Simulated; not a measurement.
# H3O2Sn: rigid scan of one bond angle in Python

A script is to give a rigid scan of one bond angle; the system is H3O2Sn. SMILES: [OH][SnH][OH].

Computed with an electronic-structure code through its Python package. Level of theory: CAM-B3LYP/def2-SVP.

### Step 1. Starting point

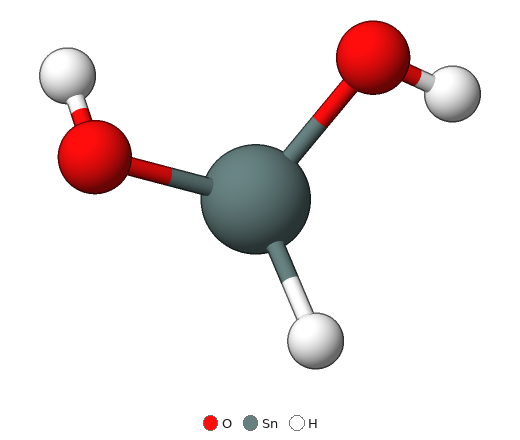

The starting structure, viewed from a chosen angle; oxygen red, tin teal, hydrogen white.

No structure file is read: the coordinates are typed or built in the script.

### Step 2. The script

Input file h3o2sn_bend.py:

```python
'''Bending curve of H3O2Sn.'''

import dft as az
from ase import Atoms

SETTINGS = {
    'basis_set': 'def2-SVP',
    'xc': 'cam_b3lyp',
    'force_tol': 0.02,
}

atoms = Atoms(['O', 'Sn', 'O', 'H', 'H', 'H'], positions=[
    [-1.3462, -0.7683, -0.2377],
    [0.3295, 0.22, -0.4587],
    [1.3638, 0.0286, 1.1883],
    [-1.8101, -0.5221, -1.0926],
    [0.0365, 1.9135, -0.7802],
    [1.4685, -0.9356, 1.3348],
])

# relax first, so that the scan starts from a minimum
first = (
    az.Crystal.molecule_from_ase(atoms).calculation()
    .basis(gaussian=SETTINGS['basis_set'])  # the orbital basis, by name
    .functional(SETTINGS['xc'])
    .spin('collinear', total=1)  # spin-polarised run
    .relax(force_tolerance=SETTINGS['force_tol'], max_steps=80)  # relax until the tolerances are met
)
atoms.positions = first.run(threads=1).report['positions_ang']

rows = []
for angle in [85, 95, 105, 115, 125, 140, 160]:
    bent = atoms.copy()
    bent.set_angle(1, 0, 3, angle, indices=[3])
    job = (
        az.Crystal.molecule_from_ase(bent).calculation()
        .basis(gaussian=SETTINGS['basis_set'])  # atom-centred Gaussian functions
        .functional(SETTINGS['xc'])
        .spin('collinear', total=1)
    )
    rows.append((angle, job.run(threads=1).report['free_energy_ev']))
floor = min(e for _, e in rows)
for angle, e in rows:
    print(f'angle Sn1-O0-H3 = {angle:3d} deg   {1000 * (e - floor):9.1f} meV')
```

### Step 3. The calls as engine input

The engine receives this input (first run):

```yaml
crystal:
  periodic: [false, false, false]
  atoms:
    - { symbol: O, position_ang: [-1.3462, -0.7683, -0.2377] }
    - { symbol: Sn, position_ang: [0.3295, 0.22, -0.4587] }
    - { symbol: O, position_ang: [1.3638, 0.0286, 1.1883] }
    - { symbol: H, position_ang: [-1.8101, -0.5221, -1.0926] }
    - { symbol: H, position_ang: [0.0365, 1.9135, -0.7802] }
    - { symbol: H, position_ang: [1.4685, -0.9356, 1.3348] }
basis:
  gaussian:
    orbitals: def2-SVP
hamiltonian:
  xc: cam_b3lyp
magnetization:
  spin_polarized: true
  initial_magnetization: 1.0
relax:
  f_tol: 0.02
  max_steps: 80
```

### Step 4. The run

The run is started by

```sh
python h3o2sn_bend.py
```

Log:

```text
angle Sn1-O0-H3 =  85 deg       352.9 meV
angle Sn1-O0-H3 =  95 deg       139.1 meV
angle Sn1-O0-H3 = 105 deg        30.1 meV
angle Sn1-O0-H3 = 115 deg         0.0 meV
angle Sn1-O0-H3 = 125 deg        26.8 meV
angle Sn1-O0-H3 = 140 deg       132.3 meV
angle Sn1-O0-H3 = 160 deg       304.2 meV
```

Run time: 79 s. Hardware: 1 thread of Arm Neoverse V1, shared host; peak memory 0.27 GiB.

A comment line of the script is reworded here; the code is as run.

### Step 5. Path of the relaxation of run 0

Relaxation path:

```
step  energy from step 1 (eV)  largest force component (eV/Å)
   1                   0.0000                          1.4402
   2                  -0.1565                          1.2397
   3                  -0.2016                          0.7484
   4                  -0.2182                          0.1344
   5                  -0.2211                          0.0555
   6                  -0.2224                          0.0324
   7                  -0.2229                          0.0238
   8                  -0.2228                          0.1239
   9                  -0.2232                          0.0275
  10                  -0.2233                          0.0118
```

Step 1 is the start. Step 8 was tried and not accepted.

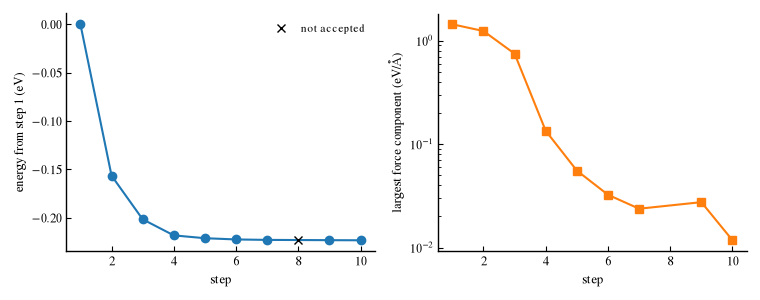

Energy and largest force along the relaxation.

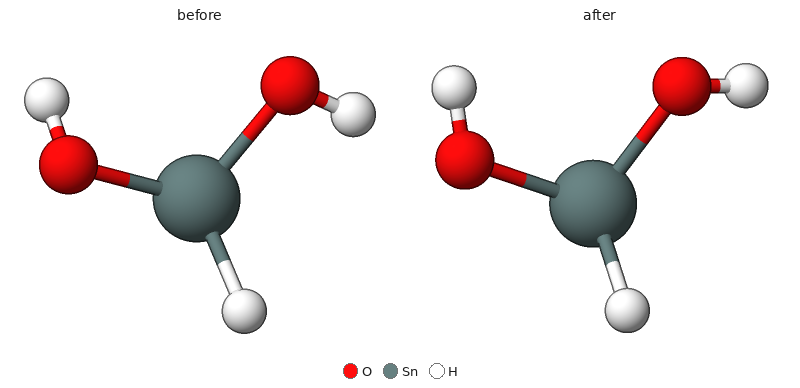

The structure before (left) and after (right) the relaxation, drawn at the same scale.

Before: Bond lengths: O1–Sn2 1.958 Å, Sn2–O3 1.954 Å, O1–H4 1.003 Å, Sn2–H5 1.748 Å, O3–H6 0.981 Å. Angles: O1–Sn2–O3 108.0°, O1–Sn2–H5 111.5°, O3–Sn2–H5 109.8°, Sn2–O1–H4 100.1°, Sn2–O3–H6 106.2°.

After: Bond lengths: O1–Sn2 1.995 Å, Sn2–O3 1.980 Å, O1–H4 0.965 Å, Sn2–H5 1.752 Å, O3–H6 0.967 Å. Angles: O1–Sn2–O3 100.5°, O1–Sn2–H5 110.8°, O3–Sn2–H5 103.2°, Sn2–O1–H4 114.6°, Sn2–O3–H6 112.8°.

Run 0 is this relaxation; the runs after it count from 1.

### Step 6. The engine's runs

One row for each of the 7 runs:

```
run  energy from run 4 (eV)  <S²>  SCF cycles  CPU time (s)
  1                  0.3529  0.76          20           3.9
  2                  0.1391  0.76          22           4.3
  3                  0.0301  0.76          22           4.1
  4                  0.0000  0.76          22           4.2
  5                  0.0268  0.76          20           3.9
  6                  0.1323  0.76          22           4.1
  7                  0.3042  0.76          22           4.1
```

### Step 7. What came out

```
                    quantity                    value
               runs compared                        7
angle Sn1-O0-H3 (as printed)  160 deg       304.2 meV
```

What this shows: All 7 runs converged, in 20 to 22 cycles. Run 0: The relaxation took 8 moves; the largest shift is 0.296 Å, of atom 4 (H). What to keep in mind:
- The scan is rigid, and the energies are electronic, in a modest basis. The zero is the lowest point of the grid, which needn't be the minimum.
- def2 sets replace the cores of elements past krypton by effective core potentials.
- The run takes the species as open-shell (spin multiplicity 2), which needn't be its ground state.
